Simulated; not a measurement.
# States layer by layer in 1T-CrSe₂ monolayer

The density of states of 1T-CrSe₂ monolayer, projected onto the atoms of each layer (PBE+U-D3(BJ), 18 × 18 k-points in the plane). Symbols along the top name the layers, the dashed line is the Fermi level. The brightest or darkest 1 % of values share one colour.

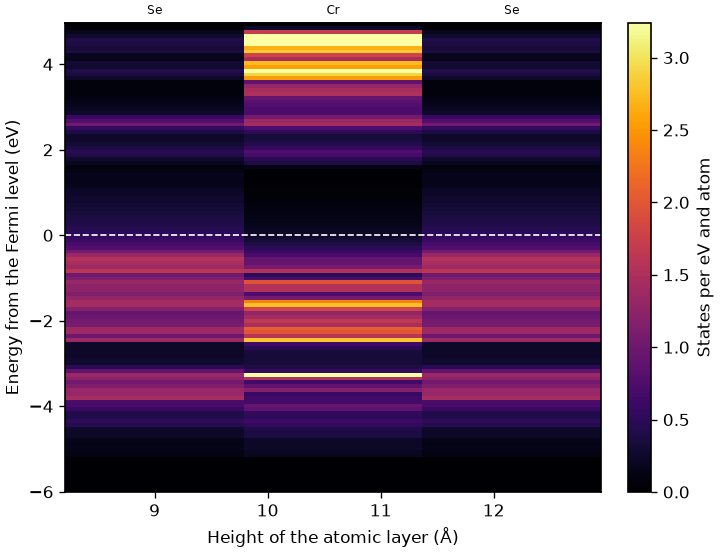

Within 1 eV of the Fermi level the Se layers at 9.0 and 12.2 Å have the most states, 0.72 per eV and atom, and the Cr layer at 10.6 Å the fewest, 0.40. Whether such a sheet can be made isn't tested here.

Unless a measurement is named, the values are calculated.

Run time: 33 s on 4 threads of Arm Neoverse V1, shared host (SCF, bands and DOS, PBE+U-D3(BJ), spin-polarised, CrSe2, 3 atoms, k-mesh 18×18×1, cutoff 420 eV).
